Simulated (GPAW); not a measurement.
# The band structure of SbAs

A single layer of SbAs with a hexagonal cell, 1.5 Å from its lowest to its highest nuclei, with a = 3.859 Å in the plane. These bands were calculated in GPAW with the PBE functional (a plane-wave cutoff of 450 eV). Dots are the computed points. Zero is the top of the valence band.

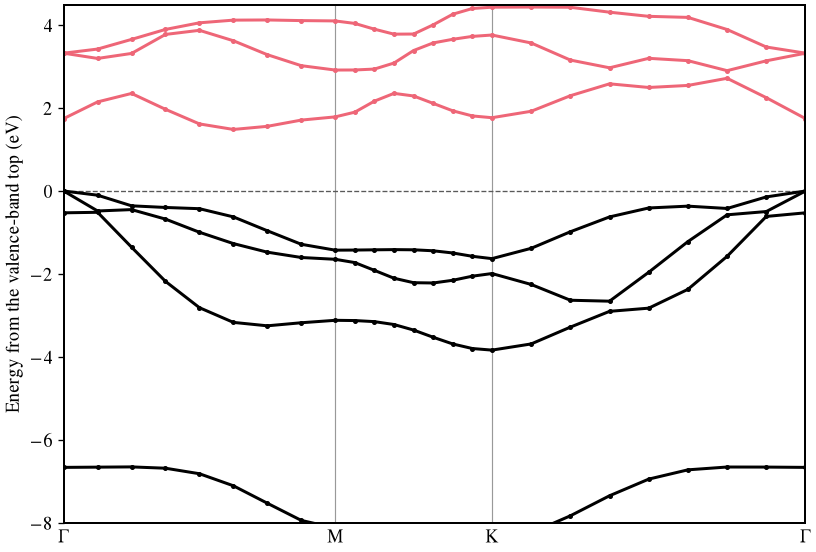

## Questions

1. Where on the path is the highest filled state?
2. Where is the bottom of the conduction band?
3. Is the gap on this path direct, and how large is it?

## Answers

1. At Γ.
2. Between M and Γ (about 37 % of the way from M).
3. Indirect, 1.48 eV; the smallest vertical gap is 1.74 eV.

Gaps from PBE tend to fall short of measured ones, often by a third or more. Spin–orbit coupling is left out.

Wall times in the study that this comes from, which may hold more runs than are used here (GPAW, PBE, SbAs, 2 atoms, cutoff 450 eV), all on 4 MPI ranks of Arm Neoverse V1, shared host:

| run | k-mesh | wall time |
| --- | --- | --- |
| SCF | 9×9×1 | 6.3 s |
| bands | – | 11 s |

Each time is that of one step. Some steps read the files of earlier runs, which need not all be listed here.
